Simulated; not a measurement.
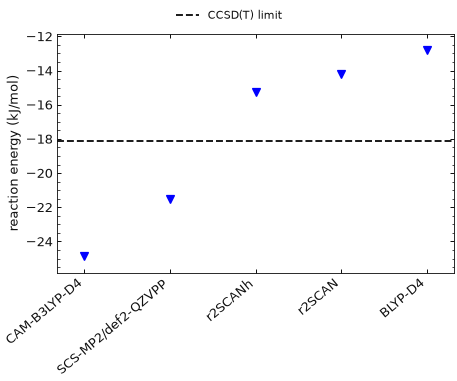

Electronic reaction energy of SiHSF (F[Si]S) [singlet] + NH₃ (N) → SiNH₂F (N[Si]F) [singlet] + H₂S (S) (SMILES in brackets) at several levels (functionals in def2-TZVPP unless a basis is named), isolated molecules at PBE0-D4 triple-zeta geometries, minima by their frequencies, no zero-point or thermal terms. The line is frozen-core CCSD(T) at the basis limit (scheme: direct). No dispersion term is added to r2SCANh and r2SCAN. The distance of SCS-MP2/def2-QZVPP to the limit includes basis error.

Q: What range do the values span, the line included?

A: From −24.9 kJ/mol (CAM-B3LYP-D4) to −12.8 kJ/mol (BLYP-D4).

Q: Which level comes closest to the line (CCSD(T) limit), and which misses most?

A: Closest r2SCANh (−15.2 kJ/mol), against −18.1 kJ/mol; farthest CAM-B3LYP-D4 (−24.9 kJ/mol).
